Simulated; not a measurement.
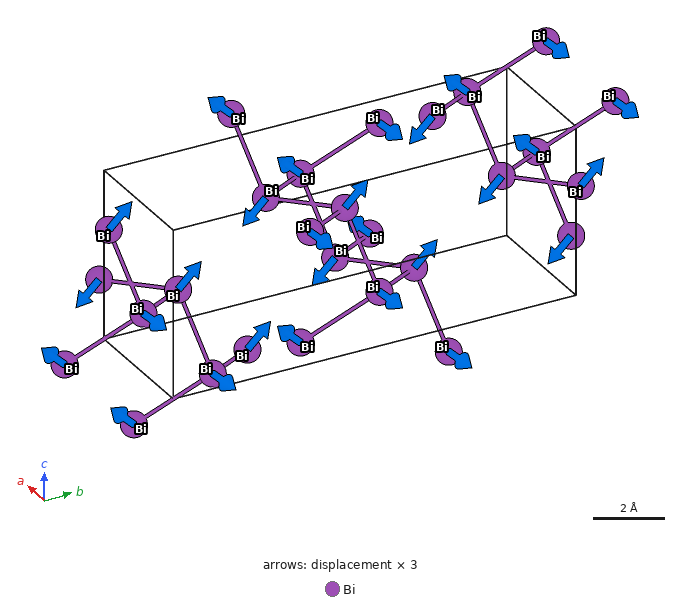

A relaxation of a crystal of Bi (built on the black phosphorus_64 type) (coarse preliminary run). The starting structure is drawn; blue arrows show the displacements (the part carried along by the change of the cell is left out), 3 times their true length.

Style: ball-and-stick. Shown: the conventional cell (2 times the calculation's cell), from a free direction. Lengths and directions refer to the drawn axes.

Case: black phosphorus type (Cmce, No. 64).

All numbers below come from DFT PBE, scalar-relativistic, plane waves, PAW. Settings: plane-wave cutoff 420 eV; k-point mesh 4 × 4 × 4; occupations gaussian; smearing width 0.1 eV; no spin polarisation; cell and atoms relaxed; force threshold 0.04 eV/Å; at most 70 steps.

Q: Describe the change and its energy.

A: The largest moves relative to the cell, 0.35 Å, are those of Bi atoms. Cell: a 4.090 → 4.597 Å (+12.4 %), b 12.974 → 12.896 Å (−0.6 %), c 5.412 → 4.934 Å (−8.8 %). Volume +1.8 %. Near-neighbour distances that change, for instance: Bi–Bi 2.680 → 3.090 Å, Bi–Bi 2.723 → 3.064 Å. Bond angles that change, for instance: Bi–Bi–Bi 103.4° → 95.0°, Bi–Bi–Bi 99.5° → 96.1°. The space group stays Cmce (No. 64). After 5 accepted moves (6 points after the start) the energy has fallen by 3.216 eV per cell of the calculation. Largest force component: 3.6 eV/Å at the start, 0.023 eV/Å at the end. Pressure: 19.33 GPa at the start and 0.17 GPa at the end. The SCF was repeated once at an unchanged geometry on a basis and grid sized afresh for the cell, which shifted the energy by 3.1 meV per cell of the calculation at most.

Timing: the PBE cell relaxation behind this (4 atoms in its input) took 38 s of wall time on one thread (processor not recorded). The program was a development build.
